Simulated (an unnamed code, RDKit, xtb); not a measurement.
# CH4AgSSi: from the formula to a structure

Only the formula CH4AgSSi is given (odd number of electrons). Aim: find the structure of lowest free energy at 298.15 K, then its properties.

Plan: many cheap relaxations first (GFN2-xTB), then density-functional screening, relaxation at r2SCAN-D4/def2-SVP, vibrations and a final energy. The numbers are computed, not measured.

2 further runs of the same task are left out: 2 set aside as unsound or not needed.

### Step 1. Candidates

All bonding patterns within simple valence rules are listed by program: one Lewis structure each, at most two rings and one unusual centre or charged pair. O–O, O–halogen and N–halogen bonds and N–N–N chains are not drawn. That gives 108 candidates.

c007 [SiH]=C[SH+][AgH-]; c039 S[SiH2][CH][Ag]; c043 [SiH2]=[C]([SH2])[Ag]; c089 [SiH]=[SH][CH2][Ag]; c090 C[S@+]1[SiH][Ag-]1; c106 [AgH-][S@+]1[CH][SiH2]1; c115 [SH2]/[SiH]=[CH]\[Ag]; c118 S[SiH][CH2][Ag]; c124 [CH2][SiH+][Ag-][SH]; c128 [CH2][SiH2][S][Ag]; c134 [SiH2][CH+][Ag-][SH]; c145 [CH3][Ag-][S+]=[SiH]; c155 C/[SH]=[Si]/[Ag]; c161 [SiH2]/C=[SH]\[Ag]; c164 [SiH2]/[SH]=[CH]\[Ag]; c183 [CH]=[Si@H-]([SH2+])[Ag]; c188 [CH2]/[SiH]=[S+]/[AgH-]; c194 C[Si+]([S])[AgH-]; c201 [SiH2]/C=[S+]\[AgH-]; c222 C=[SH][SiH][Ag]; c230 [SiH2+][Ag-][CH]S; c233 [CH2]1[SiH][SH+][Ag-]1; c242 [SiH]C[SH][Ag]; c243 [SiH3][C](S)[Ag]; c245 [Ag][C@@H]1[SiH2][SH]1; c251 [CH2]S[SiH+][AgH-]; c258 [CH]=[S+][Ag-][SiH3]; c261 [SiH2]C[S][Ag]; c267 [S]C[SiH2][Ag]; c272 CS[SiH][Ag]; c298 [CH2]/[SiH]=[S+]\[AgH-]; c304 [SiH3][C@H]([S])[Ag]; c317 [CH]=[S@]([SiH3])[Ag]; c322 [SiH3]/[C]=[S+]/[AgH-]; c324 [SiH2][C@H](S)[Ag]; c325 C[S@](=[SiH])[Ag]; c327 [Ag][S]1C[SiH2]1; c337 C/[Si]=[S+]/[AgH-]; c349 [CH]=[SiH][Ag-][SH2+]; c364 C[SiH][S][Ag]; and 68 more.

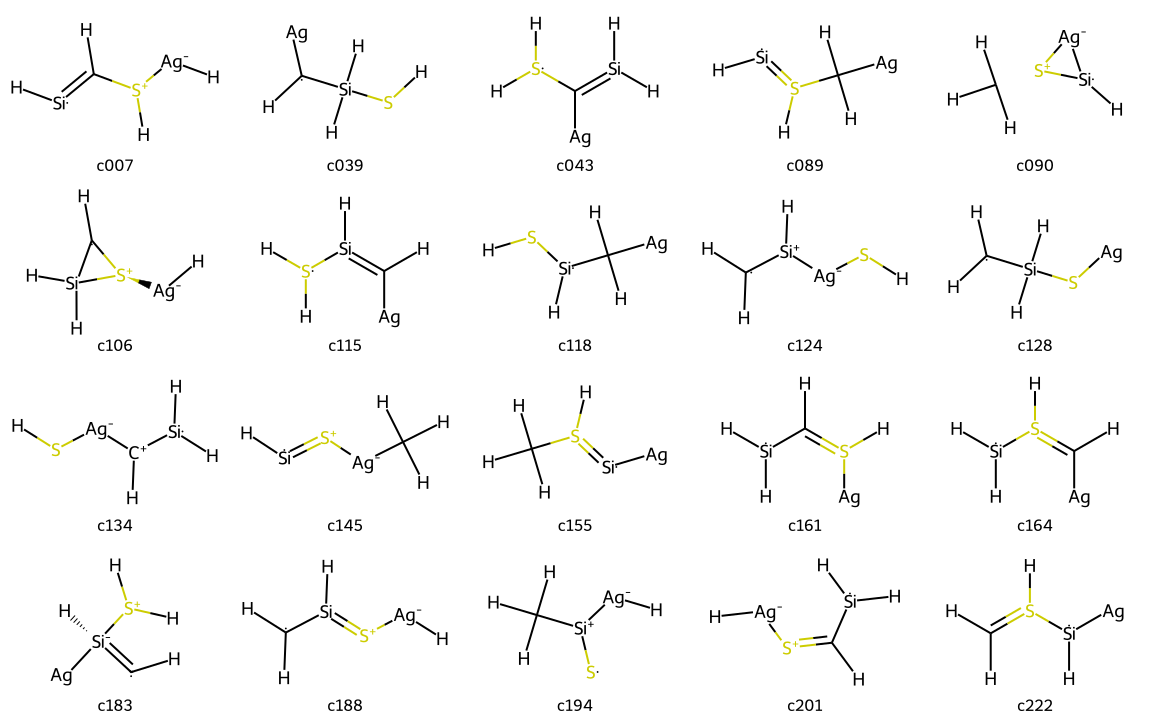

Structural formulas of the candidates (the first 20).

Candidates are built by distance geometry, with a force field where one applies, in up to four conformers (letters a to d). 16 starts with atoms placed at random are added, to find patterns that the rules miss.

### Step 2. Cheap relaxation of all starts

All 162 starts are relaxed the same way. One of them, c243a (enumerated, embedded by distance geometry and UFF), in full:

Contents of start.xyz:

```xyz
8
c243a
C      1.941307     3.019234     1.410148
Ag    -0.490650     1.197392     0.504464
S      1.515235     4.678732     2.010081
Si     2.362846     1.913637     2.849612
H      1.230153     1.827521     3.782270
H      2.704942     0.516702     2.364223
H      3.506993     2.456404     3.556557
H      2.840934     4.968456     2.294139
```

On the command line:

```sh
$ xtb start.xyz --gfn 2 --opt --uhf 1
```

Standard output (excerpt; [...] marks lines left out):

```text
* xtb version 6.7.1
[...]
          :  # basis functions                  38          :
[...]
          :  # electrons                        29          :
[...]
          :  Hamiltonian                  GFN2-xTB          :
[...]
          :  net charge                          0          :
          :  unpaired electrons                  1          :
[...]
   *** convergence criteria satisfied after 18 iterations ***
[...]
   *** GEOMETRY OPTIMIZATION CONVERGED AFTER 34 ITERATIONS ***
[...]
   *** convergence criteria satisfied after 3 iterations ***
[...]
         ::                     SUMMARY                     ::
         :::::::::::::::::::::::::::::::::::::::::::::::::::::
         :: total energy             -12.944850012295 Eh    ::
         :: gradient norm              0.000171040969 Eh/a0 ::
         :: HOMO-LUMO gap              2.242792458378 eV    ::
         ::.................................................::
         :: SCC energy               -13.009662715305 Eh    ::
         :: -> isotropic ES            0.015676249308 Eh    ::
         :: -> anisotropic ES          0.004236024423 Eh    ::
         :: -> anisotropic XC         -0.013016092875 Eh    ::
         :: -> dispersion             -0.006797201001 Eh    ::
         :: repulsion energy           0.064812703011 Eh    ::
         :: add. restraining           0.000000000000 Eh    ::
         :: total charge               0.000000000000 e     ::
         :::::::::::::::::::::::::::::::::::::::::::::::::::::
[...]
        15        1.0000           -0.2990187              -8.1367 (HOMO)
        16                         -0.2165976              -5.8939 (LUMO)
[...]
     #   Z          covCN         q      C6AA      α(0)
     1   6 C        2.712    -0.166    32.291     9.302
     2  47 Ag       0.952     0.096   257.301    33.223
     3  16 S        2.079    -0.208   149.924    20.608
     4  14 Si       3.731     0.421    98.994    19.047
     5   1 H        0.915    -0.094     5.374     3.626
     6   1 H        0.917    -0.106     5.797     3.766
     7   1 H        0.915    -0.100     5.574     3.693
     8   1 H        0.922     0.159     1.334     1.806
[...]
     #   Z sym  total        # sym  WBO       # sym  WBO       # sym  WBO
 ---------------------------------------------------------------------------
     1   6 C    3.547 --     3 S    1.326     2 Ag   1.110     4 Si   1.001
     2  47 Ag   1.363 --     1 C    1.110     4 Si   0.111     3 S    0.103
     3  16 S    2.417 --     1 C    1.326     8 H    0.940     2 Ag   0.103
     4  14 Si   3.784 --     1 C    1.001     7 H    0.886     5 H    0.884
                             6 H    0.871     2 Ag   0.111
     5   1 H    0.991 --     4 Si   0.884
     6   1 H    0.989 --     4 Si   0.871
     7   1 H    0.990 --     4 Si   0.886
     8   1 H    0.975 --     3 S    0.940
 ---------------------------------------------------------------------------
[...]
molecular dipole:
                 x           y           z       tot (Debye)
 q only:        0.022      -0.323       0.113
   full:       -0.667      -0.576      -1.070       3.525
molecular quadrupole (traceless):
[...]
          | TOTAL ENERGY              -12.944850012295 Eh   |
          | GRADIENT NORM               0.000171040969 Eh/α |
          | HOMO-LUMO GAP               2.242792458378 eV   |
           -------------------------------------------------
[...]
```

### Step 3. What the search left

158 of the 162 relaxations converged; 37 ended on a minimum already found. 121 distinct structures remain, the lowest 22 here:

```csv
label,start,SMILES after,spin,energy (kcal/mol),note
c806a,drawn,[CH3][Si]1[S][AgH]1 ‡,doublet,0.0,bonds changed
c194a,drawn,[CH3][Si]([S])[AgH] ‡,doublet,1.1,
c472a,drawn,[CH3][AgH][Si][S] ‡,doublet,19.3,bonds changed
c817a,drawn,[CH3][SiH]1[S][Ag]1 ‡,doublet,22.3,bonds changed
c251b,drawn,[CH2]1[SiH]2[AgH][S]12 ‡,doublet,23.4,bonds changed
c684b,drawn,C[Si](S)[Ag],doublet,24.4,
c486b,drawn,[CH2]1[SiH][AgH][S]1 ‡,doublet,24.4,bonds changed
c727a,drawn,C[Si](S)[Ag],doublet,25.0,bonds changed
c614a,drawn,C[Si](S)[Ag],doublet,25.0,bonds changed
c298a,drawn,[CH2]1[SiH][S][AgH]1 ‡,doublet,25.1,bonds changed
c272b,drawn,CS[SiH][Ag],doublet,25.4,
c090a,drawn,CS[SiH][Ag],doublet,27.4,bonds changed
c325a,drawn,CS[SiH][Ag],doublet,27.5,bonds changed
c272a,drawn,CS[SiH][Ag],doublet,28.1,
c472b,drawn,[CH3][Ag][SiH][S] ‡,doublet,28.8,
c672a,drawn,[CH3][Si][Ag][SH] ‡,doublet,28.9,bonds changed
c672b,drawn,[CH3][Si][Ag][SH] ‡,doublet,29.0,bonds changed
c654b,drawn,[CH3][Si][Ag][SH] ‡,doublet,31.5,bonds changed
c654a,drawn,[CH3][Si][Ag][SH] ‡,doublet,31.5,bonds changed
c886a,drawn,[CH3][Si][Ag][SH] ‡,doublet,31.6,bonds changed
c669a,drawn,[CH2][Si]1[SH][AgH]1 ‡,doublet,34.6,bonds changed
c128a,drawn,[CH2]1[SiH2][S][Ag]1 ‡,doublet,34.7,bonds changed
```

‡ marks the bonded skeleton alone, with all bonds drawn single: no Lewis structure was assigned that passes a check against the bond lengths.

GFN2-xTB has no spin polarisation, so it can't rank spin states and is rough for open shells.

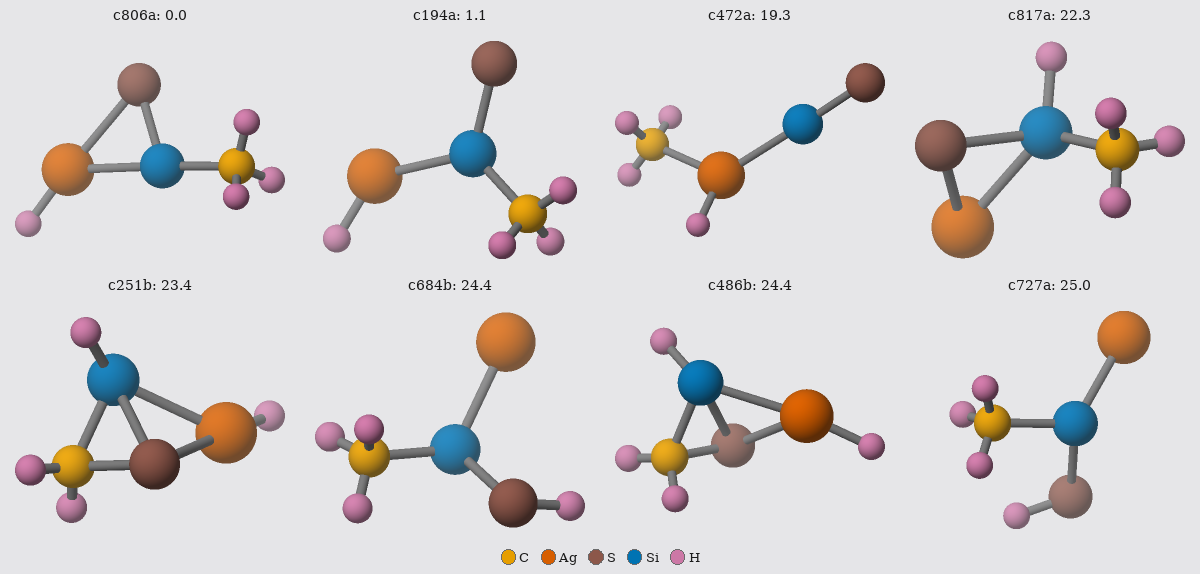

The 8 lowest minima that did not fall apart, with their GFN2-xTB energies in kcal/mol.

### Step 4. Single points on the low minima

A choice of the minima (the low ones first, few conformers of a pattern, up to a cap) and the lowest that fell apart get a single point at r2SCAN-D4/def2-SVP on the tight-binding geometry, and one at HF/STO-3G for comparison. Within 40 kcal/mol but not screened, among others: c614a, c325a, c272a, c654b, c654a, c886a, c613a, c388. The first, c806a:

Contents of input.yaml:

```yaml
crystal:
  periodic: [false, false, false]
  atoms:
    - symbol: C
      position_ang: [1.319521, -0.035774, 1.198028]
    - symbol: Ag
      position_ang: [-3.128129, -0.097927, 1.392698]
    - symbol: S
      position_ang: [-1.483200, 1.494253, 0.214839]
    - symbol: Si
      position_ang: [-0.597294, 0.002588, 1.325594]
    - symbol: H
      position_ang: [1.694927, 0.948347, 0.926609]
    - symbol: H
      position_ang: [1.624306, -0.743317, 0.430327]
    - symbol: H
      position_ang: [1.777181, -0.339218, 2.135619]
    - symbol: H
      position_ang: [-4.043415, -1.123976, 2.122139]
basis:
  gaussian: {orbitals: def2-SVP}
total_charge: 0
magnetization: {spin_polarized: true, initial_magnetization: 1}
hamiltonian: {xc: r2scan, dispersion: d4}
scf: {lower_state_search: "off"}
```

On the command line:

```sh
$ dft run input.yaml --threads 2 --pin off --max-ram 4350MiB --events-out events.jsonl --progress --plain --runs-dir runs
```

Standard output (excerpt; [...] marks lines left out):

```text
Warning: RAYON_NUM_THREADS=2 ignored (pool sized by the plan → 2); use --threads N
Functional definition: r2SCAN
  name "r2SCAN"
[...]
1073 factors; their error is unknown
[...]
mean field -23806.54741768 eV, -874.8744809422 hartree, gradient 5.0e-6 eV, S^2 0.759384; 0 other end points of the search recorded, 0 dependent functions left out
reference -23806.54744013 eV, -874.8744817673 hartree; 30, 29 occupied and 71, 72 virtual orbitals, 1073 factors
Total energy: -23806.60213683 eV, -874.8764918339 hartree
Checks for a lower state left out: stability, starts, cluster_reference, orbital_swaps, neighbouring_geometries, increment
```

Run time: 1.6 s. Hardware: 2 threads of AMD EPYC 9B45 (Zen 5), shared host.

Relative energies in kcal/mol, each column from its lowest structure that stays in one piece:

```csv
label,SMILES,spin,GFN2-xTB,HF/STO-3G,r2SCAN-D4/def2-SVP
c817a,[CH3][SiH]1[S][Ag]1 ‡,doublet,22.3,8.0,0.0
c684b,C[Si](S)[Ag],doublet,24.4,29.1,0.3
c727a,C[Si](S)[Ag],doublet,25.0,30.3,2.3
c128a,[CH2]1[SiH2][S][Ag]1 ‡,doublet,34.7,10.7,11.6
c272b,CS[SiH][Ag],doublet,25.4,36.8,11.7
c806a,[CH3][Si]1[S][AgH]1 ‡,doublet,0.0,0.0,12.9
c090a,CS[SiH][Ag],doublet,27.4,38.4,14.9
c631a,[Ag].[CH3][SiH][S] ‡,doublet,53.4,58.9,17.6
c194a,[CH3][Si]([S])[AgH] ‡,doublet,1.1,35.2,18.7
c472b,[CH3][Ag][SiH][S] ‡,doublet,28.8,45.3,27.5
c298a,[CH2]1[SiH][S][AgH]1 ‡,doublet,25.1,28.7,31.8
c672a,[CH3][Si][Ag][SH] ‡,doublet,28.9,42.3,34.6
c672b,[CH3][Si][Ag][SH] ‡,doublet,29.0,42.2,34.8
c251b,[CH2]1[SiH]2[AgH][S]12 ‡,doublet,23.4,11.4,35.6
c486b,[CH2]1[SiH][AgH][S]1 ‡,doublet,24.4,12.3,44.8
c472a,[CH3][AgH][Si][S] ‡,doublet,19.3,58.3,46.9
c669a,[CH2][Si]1[SH][AgH]1 ‡,doublet,34.6,48.0,54.8
```

‡ marks the bonded skeleton alone, with all bonds drawn single: no Lewis structure was assigned that passes a check against the bond lengths.

Measured from c817a, GFN2-xTB misplaces c472a by 50 kcal/mol against r2SCAN-D4/def2-SVP, so minima dropped on its energies alone could hide the lowest isomer.

### Step 5. Refinement at r2SCAN-D4/def2-SVP

6 candidates are relaxed at r2SCAN-D4/def2-SVP (chosen among the lowest in one piece). The first, c817a:

Contents of input.yaml:

```yaml
crystal:
  periodic: [false, false, false]
  atoms:
    - symbol: C
      position_ang: [1.047976, -0.553683, 1.788673]
    - symbol: Ag
      position_ang: [-0.623370, -1.359026, -1.725724]
    - symbol: S
      position_ang: [0.124373, -3.103492, -0.254952]
    - symbol: Si
      position_ang: [-0.449641, -1.279126, 0.827259]
    - symbol: H
      position_ang: [1.867805, -0.280751, 1.130152]
    - symbol: H
      position_ang: [1.421363, -1.295421, 2.490276]
    - symbol: H
      position_ang: [0.758097, 0.326815, 2.353138]
    - symbol: H
      position_ang: [-1.419894, -1.713489, 1.860601]
basis:
  gaussian: {orbitals: def2-SVP}
magnetization: {spin_polarized: true, initial_magnetization: 1}
hamiltonian: {xc: r2scan, dispersion: d4}
relax: {f_tol: 0.003}
```

On the command line:

```sh
$ dft run input.yaml --threads 2 --pin off --max-ram 4350MiB --events-out events.jsonl --progress --plain --runs-dir runs
```

Standard output (excerpt; [...] marks lines left out):

```text
Warning: RAYON_NUM_THREADS=2 ignored (pool sized by the plan → 2); use --threads N
[...]
[... 2 set-up lines as earlier in the session ...]
[...]
1073 factors; their error is unknown
[...]
mean field -23807.10851137 eV, -874.8951007550 hartree, gradient 3.1e-5 eV, S^2 0.760224; 2 other end points of the search recorded, 0 dependent functions left out
[...]
reference -23807.10853433 eV, -874.8951015987 hartree; 30, 29 occupied and 71, 72 virtual orbitals, 1073 factors
relax step   1: F+E_penalty+E_count = -23807.16144546 eV  Δ(F+E_penalty+E_count) = +0.000e0 eV  max|allowed force component| = 1.281e0 eV/Å  Δτ_max = 0.0000 Å  (65 SCF iters, accepted)
[...]
relax step   4: F+E_penalty+E_count = -23807.55248180 eV  Δ(F+E_penalty+E_count) = -5.484e-2 eV  max|allowed force component| = 3.772e-1 eV/Å  Δτ_max = 0.1938 Å  (43 SCF iters, accepted)
[...]
reference -23807.52028386 eV, -874.9102331149 hartree; 30, 29 occupied and 71, 72 virtual orbitals, 1073 factors
Total energy: -23807.57400299 eV, -874.9122072566 hartree
Atom 0 at     1.055600    -0.592350     1.751106 Å, force     0.001093     0.000747    -0.001281 eV/Å
Atom 1 at    -0.776645    -1.004141    -1.410528 Å, force    -0.000202     0.000146     0.000060 eV/Å
Atom 2 at     0.228730    -3.216331    -0.306350 Å, force    -0.000311     0.000455     0.000770 eV/Å
Atom 3 at    -0.259144    -1.599883     0.880623 Å, force    -0.000151    -0.000584    -0.000637 eV/Å
Atom 4 at     1.939839    -0.451112     1.113078 Å, force     0.000342     0.000305     0.000425 eV/Å
Atom 5 at     1.370431    -1.124765     2.665957 Å, force    -0.000399    -0.000617     0.000681 eV/Å
Atom 6 at     0.662534     0.391803     2.052425 Å, force    -0.000330    -0.000149     0.000000 eV/Å
Atom 7 at    -1.494636    -1.661394     1.723111 Å, force    -0.000042    -0.000303    -0.000019 eV/Å
Dipole moment:    -0.036681     0.507567    -0.029075 e Å
```

Wall time 36 s (2 threads of AMD EPYC 9B45 (Zen 5), shared host).

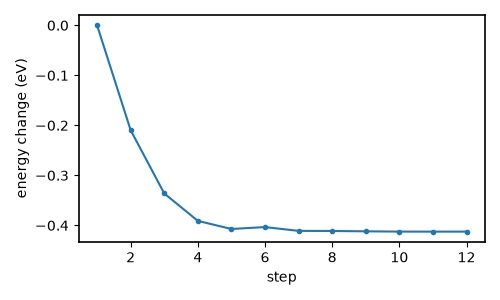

Energy along the run, all evaluated steps.

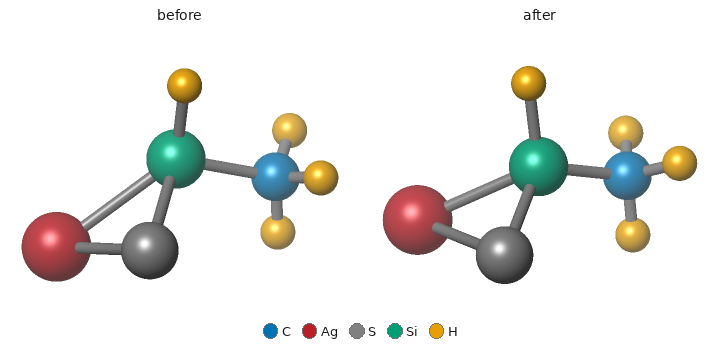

Before and after, at one scale.

After the run. Bond lengths: Ag2–S3 2.669 Å, C1–Si4 1.871 Å, Ag2–Si4 2.423 Å, S3–Si4 2.064 Å, C1–H5 1.100 Å, C1–H6 1.104 Å, C1–H7 1.102 Å, Si4–H8 1.497 Å. Some angles: Ag2–S3–Si4 60.0°, S3–Ag2–Si4 47.5°, C1–Si4–Ag2 117.2°, C1–Si4–S3 121.5°, Ag2–Si4–S3 72.5°, C1–Si4–H8 109.9°, Ag2–Si4–H8 111.5°, S3–Si4–H8 119.1°, Si4–C1–H5 111.4°, Si4–C1–H6 109.0°.

### Step 6. After refinement

```csv
label,spin,r2SCAN-D4/def2-SVP (kcal/mol),"r2SCAN-D4/def2-SVP, relaxed (kcal/mol)",time
c817a,doublet,0.0,0.0,36 s
c684b,doublet,0.3,7.4,28 s
c727a,doublet,2.3,9.3,30 s
c806a,doublet,12.9,16.5,72 s
c128a,doublet,11.6,17.3,20 s
c272b,doublet,11.7,18.9,33 s
```

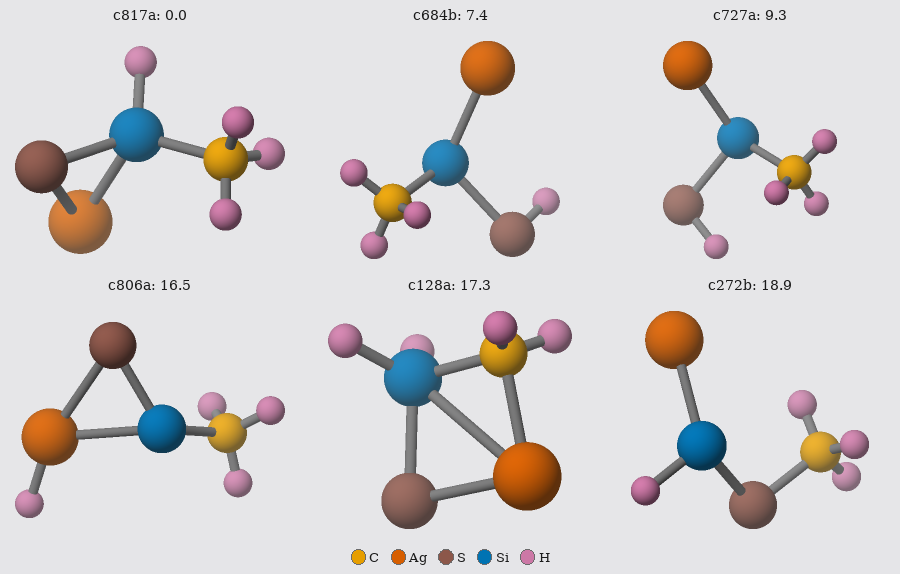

The relaxed structures, with energies at r2SCAN-D4/def2-SVP in kcal/mol.

### Step 7. Vibrations and thermal terms

The lowest few in one piece go on as finalists (c806a, c128a, c272b drop out). Harmonic vibrations at r2SCAN-D4/def2-SVP test each finalist and give the zero-point energy and the thermal terms. The first, c817a:

Contents of input.yaml:

```yaml
crystal:
  periodic: [false, false, false]
  atoms:
    - {symbol: C, position_ang: [1.055600, -0.592350, 1.751106]}
    - {symbol: Ag, position_ang: [-0.776645, -1.004141, -1.410528]}
    - {symbol: S, position_ang: [0.228730, -3.216331, -0.306350]}
    - {symbol: Si, position_ang: [-0.259144, -1.599883, 0.880623]}
    - {symbol: H, position_ang: [1.939839, -0.451112, 1.113078]}
    - {symbol: H, position_ang: [1.370431, -1.124765, 2.665957]}
    - {symbol: H, position_ang: [0.662534, 0.391803, 2.052425]}
    - {symbol: H, position_ang: [-1.494636, -1.661394, 1.723111]}
basis:
  gaussian: {orbitals: def2-SVP}
magnetization: {spin_polarized: true, initial_magnetization: 1}
hamiltonian: {xc: {name: r2SCAN}, dispersion: d4}
scf: {lower_state_search: "off"}
phonons: {}
```

On the command line:

```sh
$ dft run input.yaml --threads 2 --pin off --max-ram 4350MiB --events-out events.jsonl --progress --plain --runs-dir runs
```

Standard output (excerpt; [...] marks lines left out):

```text
Warning: RAYON_NUM_THREADS=2 ignored (pool sized by the plan → 2); use --threads N
[... 2 set-up lines as earlier in the session ...]
[...]
1073 factors; their error is unknown
[...]
mean field -23807.52024305 eV, -874.9102316152 hartree, gradient 6.8e-6 eV, S^2 0.757178; 0 other end points of the search recorded, 0 dependent functions left out
[...]
reference -23807.52026525 eV, -874.9102324312 hartree; 30, 29 occupied and 71, 72 virtual orbitals, 1073 factors
[...]
1073 factors; their error is unknown
mean field -23807.52010987 eV, -874.9102267211 hartree, gradient 2.6e-6 eV, S^2 0.757179; 0 other end points of the search recorded, 0 dependent functions left out
[...]
reference -23807.52013208 eV, -874.9102275372 hartree; 30, 29 occupied and 71, 72 virtual orbitals, 1073 factors
[...]
1073 factors; their error is unknown
[...]
Atom 1 at    -0.776645    -1.004141    -1.410528 Å, force    -0.000261     0.000278    -0.000055 eV/Å
Atom 2 at     0.228730    -3.216331    -0.306350 Å, force    -0.000300     0.000398     0.000955 eV/Å
Atom 3 at    -0.259144    -1.599883     0.880623 Å, force    -0.000128    -0.000572    -0.000712 eV/Å
Atom 4 at     1.939839    -0.451112     1.113078 Å, force     0.000359     0.000318     0.000404 eV/Å
Atom 5 at     1.370431    -1.124765     2.665957 Å, force    -0.000328    -0.000650     0.000697 eV/Å
Atom 6 at     0.662534     0.391803     2.052425 Å, force    -0.000371    -0.000144     0.000009 eV/Å
Atom 7 at    -1.494636    -1.661394     1.723111 Å, force     0.000011    -0.000324    -0.000036 eV/Å
Dipole moment:    -0.036680     0.507574    -0.029082 e Å
Vibrations: 99.36 129.83 146.76 201.33 261.35 511.62 550.33 683.00 737.60 740.68 908.72 1240.41 1413.01 1419.30 2187.89 3027.73 3128.94 3164.16 cm⁻¹, zero-point energy 1.274064 eV
Checks for a lower state left out: stability, starts, cluster_reference, orbital_swaps, neighbouring_geometries, increment
```

Wall time 60 s (2 threads of AMD EPYC 9B45 (Zen 5), shared host).

### Step 8. Thermal terms of the finalists

At 298.15 K and 1 atm, ideal gas, rigid rotor and harmonic oscillator:

```csv
label,SMILES,spin,point group,lowest mode (cm⁻¹),zero-point (kcal/mol),G − E (kcal/mol)
c817a,[CH3][SiH]1[S][Ag]1 ‡,doublet,C1,99,29.4,8.1
c684b,C[Si](S)[Ag],doublet,C1,92,29.4,7.8
c727a,C[Si](S)[Ag],doublet,C1,79,29.2,7.3
```

Chiral structures get −RT ln 2 for their mirror image.

‡ marks the bonded skeleton alone, with all bonds drawn single: no Lewis structure was assigned that passes a check against the bond lengths.

[end of part 1 of 2]
